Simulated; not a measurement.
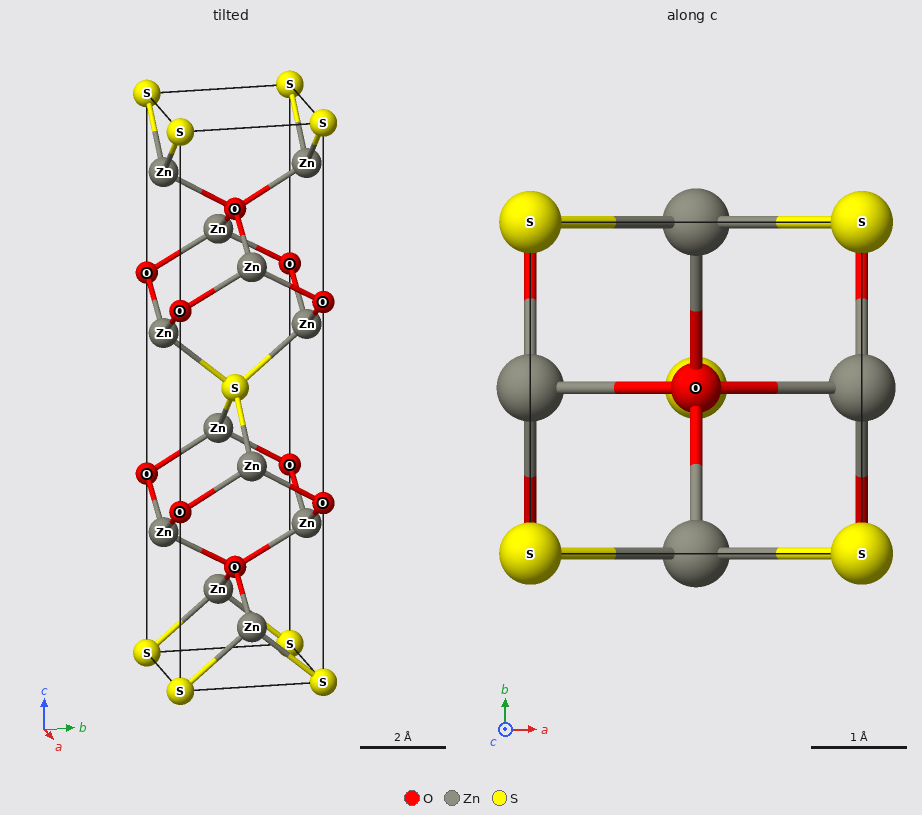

This ball-and-stick model is shown slightly off an axis and along the c axis. The lines enclose the conventional unit cell; boundary atoms appear with their images.

Zn3SO2, space group I-4m2 (No. 119), a = 3.489 Å, b = 3.489 Å, c = 13.793 Å, α = 90.00°, β = 90.00°, γ = 90.00°. It goes back to a structure type filled with these elements by a generator (whether the compound takes this form wasn't checked). Earlier steps of the study may have refined or changed the cell and positions. A calculation with the program used it as input.

This one geometry was computed with an electronic-structure code (DFT, plane waves, PAW) at four levels of theory: HSE06, PBE, r2SCAN and PBE0. It was relaxed beforehand with r2SCAN.

Which level gives the highest pressure at this volume, and what does that say about its equilibrium volume?

Highest: PBE (4.4 GPa), which points to the largest equilibrium volume. Lowest, with the smallest volume: r2SCAN (0.0 GPa). Levels within 0.5 GPa of each other can't be told apart.

How does the band gap change with the level of theory?

PBE: a gap of 0.56 eV, indirect; r2SCAN: a gap of 0.98 eV, indirect; HSE06: a gap of 1.75 eV, indirect; PBE0: a gap of 2.42 eV, indirect.

Collect the results in a table.

| level | cutoff (eV) | k-mesh of the run's cell | gap (eV) | pressure (GPa) |
| --- | --- | --- | --- | --- |
| HSE06 | 420 | 6×6×6 | 1.75 | 1.7 |
| PBE | 420 | 10×10×10 | 0.56 | 4.4 |
| r2SCAN | 500 | 10×10×10 | 0.98 | 0.0 |
| PBE0 | 420 | 6×6×6 | 2.42 | 1.4 |

Gaps are taken on the k-mesh, the band path or extra points of each run.

Wall times with 6 atoms in the input: PBE band structure, 26 s; r2SCAN single point, 42 s; HSE06 single point, 8 min; PBE0 single point, 9 min. They ran on 4 threads of Arm Neoverse N1. Launch command: `dft run input.yaml --threads 4 --pin off --max-ram 5529MiB --backend cpu --events-out ev --progress --plain --runs-dir out`. This isn't a like-for-like benchmark. The hosts were shared, and the program was a development build.
